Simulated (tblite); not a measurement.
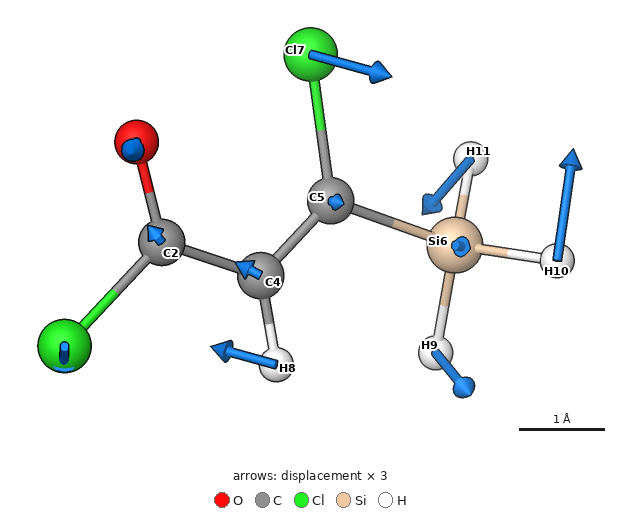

This is a relaxation of C3H4Cl2OSi. The starting structure is drawn; blue arrows show the displacements, magnified 3 times. The two geometries are superimposed by the best rigid fit.

The picture is a ball-and-stick view, seen at a tilt.

Theory: GFN2-xTB geometry optimisation, gas phase in tblite 0.8.0. 

Question: What did the optimiser do to the structure, and how much energy did it gain?

Answer: Over 100 geometry steps the energy falls by 0.524 eV. The atom that moves furthest after the best rigid fit is an H atom (0.47 Å). Largest moves by element: H 0.47 Å, Cl 0.38 Å, O 0.23 Å, C 0.12 Å, Si 0.11 Å. Some distances before and after: C–Si 1.828 → 1.906 Å, C–O 1.251 → 1.189 Å, C–Cl 1.767 → 1.706 Å, C–C 1.298 → 1.343 Å. Bond angles that change, for instance: Cl–C–C 121.1° → 110.8°, C–Si–H 114.0° → 106.6°, H–Si–H 104.9° → 112.0°. Among other motions, groups turn about C–Si by about 25°.

The GFN2-xTB geometry optimisation behind this (11 atoms in its input) needed 1.1 s of wall time on one thread of AMD EPYC 7R43, with a peak memory of 0.18 GiB. The host was shared with other jobs, which can slow a run.
